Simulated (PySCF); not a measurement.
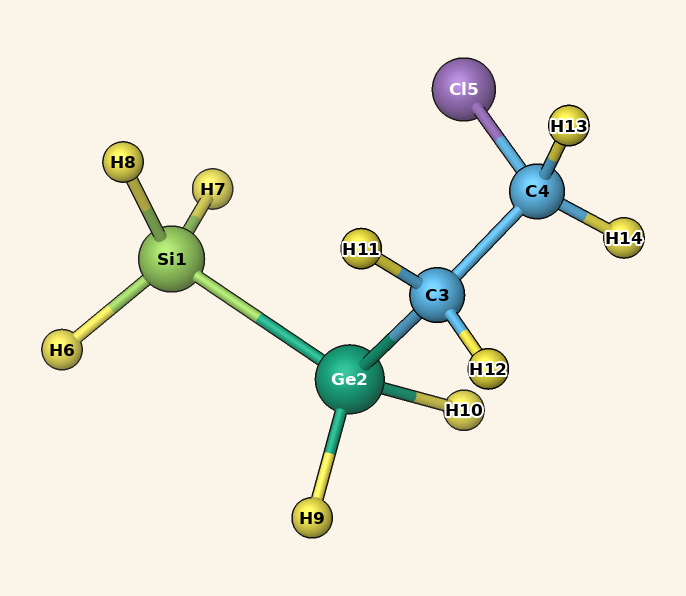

The geometry was computed by an optimisation with GFN2-xTB. No frequency run is at hand to confirm it as a minimum. Electric field gradients from the ground-state density, B3LYP/pcJ-1 (pcSseg-1 on Ge) (PySCF 2.14.0), non-relativistic apart from any core potentials.

Give the largest field-gradient component, the quadrupole coupling constant and the asymmetry for 73Ge at Ge2 (Q = −196 mb), 35Cl at Cl5 (Q = −81.7 mb), 2H at H6 (Q = 2.86 mb), 2H at H7 (Q = 2.86 mb).

```
atom  V_zz (a.u.)  e²qQ/h (MHz)     η
 Ge2        0.438         −20.2  0.75
 Cl5        3.674         −70.5  0.05
  H6        0.160         0.108  0.00
  H7        0.163         0.109  0.01
```

The geometry is semi-empirical. Around Ge, Si such bond lengths and angles can be off by a tenth of an ångström or more and by several degrees, and values that hang on the shape move with them.

The PySCF run behind this (14 atoms in its input) took 74 s (wall time) on one thread of Arm Neoverse V1, with a peak memory of 1 GiB. The host was shared with other jobs.
